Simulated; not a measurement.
# Formation energy of Rb_Al in AlN

Rb on an Al site (Rb_Al) in AlN (F4̄3m), in a supercell of 54 atoms. The total energies were computed with r²SCAN. Formation energies are given with chemical potentials of the pure elements. For Al that is the Al-rich limit. Other conditions shift all charge states alike, by an amount that depends on the compounds of Rb too. The solid line is the lowest formation energy, dotted lines continue each charge state, and the slope is the charge.

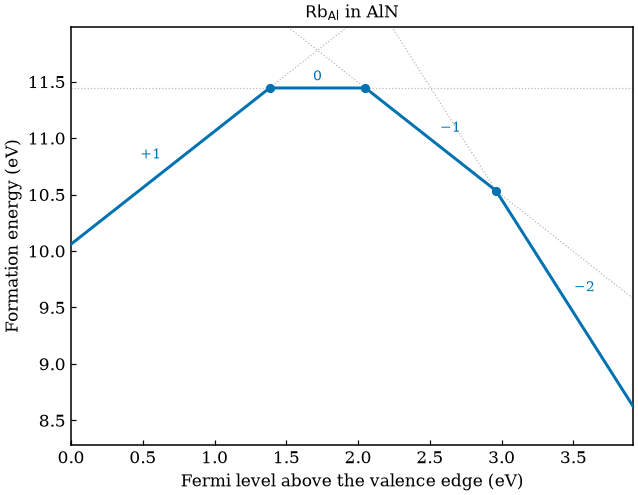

## Read from the plot

1. Which charge state is the lowest with the Fermi level 2.4 eV above the valence edge, and what does the defect cost there?
2. Where is the level ε(0/−1)?

## Answers

1. −1, at 11.09 eV.
2. 2.05 eV above the valence edge, which is 1.87 eV below the conduction edge.

Charge states from +1 to −2 were run. Charged states carry corrections for the periodic images and the potential's zero, of up to 0.52 eV. The gap is 3.92 eV in r²SCAN, as a rule still less than the measured one. Rb is taken from the pure element. If one of its compounds is more stable under these conditions, the defect costs more, by the same amount in every charge state. Whether AlN takes this structure at room conditions isn't tested here.

Measured cost of this study's runs, whether or not they are used above, all on 4 threads of Arm Neoverse V2, shared host:

| run | level | formula | atoms | charge | k-mesh | cutoff | runs | wall time |
| --- | --- | --- | --- | --- | --- | --- | --- | --- |
| relaxation of atoms | r2SCAN | RbAl26N27 | 54 | -2 | 1×1×1 | 500 eV | 1 | 58 s |
| relaxation of atoms | r2SCAN, spin-polarised | RbAl26N27 | 54 | -1 | 1×1×1 | 500 eV | 1 | 2.4 min |
| relaxation of atoms | r2SCAN | RbAl26N27 | 54 | 0 | 1×1×1 | 500 eV | 1 | 84 s |
| relaxation of atoms | r2SCAN, spin-polarised | RbAl26N27 | 54 | 0 | 1×1×1 | 500 eV | 1 | 2.5 min |
| relaxation of atoms | r2SCAN, spin-polarised | RbAl26N27 | 54 | +1 | 1×1×1 | 500 eV | 2 | 2 to 4.8 min each |
| relaxation of atoms and bands | r2SCAN | AlN | 2 | 0 | 3×3×3 | 500 eV | 1 | 1.8 s |
| SCF, from a saved state | r2SCAN | RbAl26N27 | 54 | -2 | 2×2×2 | 500 eV | 1 | 37 s |
| SCF, from a saved state | r2SCAN | RbAl26N27 | 54 | 0 | 2×2×2 | 500 eV | 5 | 42 to 47 s each |
| SCF and fields at the nuclei, from a saved state | r2SCAN, spin-polarised | RbAl26N27 | 54 | -1 | 2×2×2 | 500 eV | 1 | 87 s |
| SCF and fields at the nuclei, from a saved state | r2SCAN, spin-polarised | RbAl26N27 | 54 | 0 | 2×2×2 | 500 eV | 1 | 89 s |
| SCF and fields at the nuclei, from a saved state | r2SCAN, spin-polarised | RbAl26N27 | 54 | +1 | 2×2×2 | 500 eV | 2 | 93 s each |
| SCF and bands | r2SCAN | AlN | 2 | 0 | 6×6×6 | 500 eV | 1 | 1.4 s |
| place-levels (post-processing) | r2SCAN | RbAl26N27 | 54 | 0 | – | – | 1 | 0.52 s |

Each time is that of one step. Some steps read the files of earlier runs, which need not all be listed here.
